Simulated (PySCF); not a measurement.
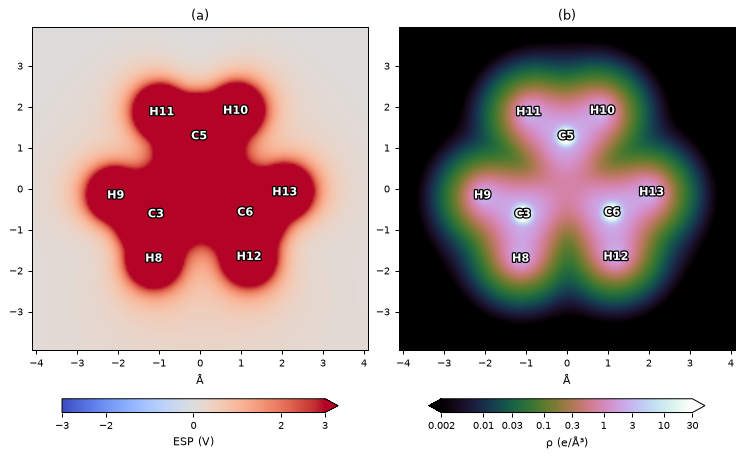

Figure 1: C$_{5}$H$_{7}$O (doublet). (a) molecular electrostatic potential; (b) electron density on the plane of atoms H10, C5 and H11.

Geometry: GFN2-xTB.

Theory: UKS B3LYP, pcH-1 on C H O, non-relativistic, mean-field spin-orbit, GIAO in PySCF 2.14.0, density-fitted response routines.

Input file:

```
{"job": {"kind": "epr", "basis": "pcH-1"}, "charge": 0, "multiplicity": 2}
O      0.244914     1.872503     0.207558
C      0.098714     0.503037     0.039637
C     -0.999838    -0.201222    -0.787704
C     -0.041410    -1.242542    -0.198121
C      1.163822    -0.386019    -0.614021
C     -0.085132    -0.540309     1.164088
H     -0.540806     2.227204     0.640459
H     -2.010503    -0.173624    -0.390996
H     -0.976514    -0.055515    -1.862443
H      2.088370    -0.524690    -0.064587
H      1.333015    -0.244265    -1.675706
H     -1.033977    -0.535713     1.692411
H      0.754956    -0.698359     1.831697
```

Command:

```sh
OMP_NUM_THREADS=1 python probes_run.py task.json out
```

Describe what can be read from this map.

Answer.
- The section cuts through C and H sites.
- C–H (1.08 Å): the density is about 2 e/Å³ at the midpoint.
- The potential has no marked negative region in this plane.

Time and hardware: the PySCF run behind this (13 atoms in its input) took 30 s of wall time on one thread of Arm Neoverse V2, with a peak memory of 0.83 GiB. The host was shared with other jobs, which can slow a run.
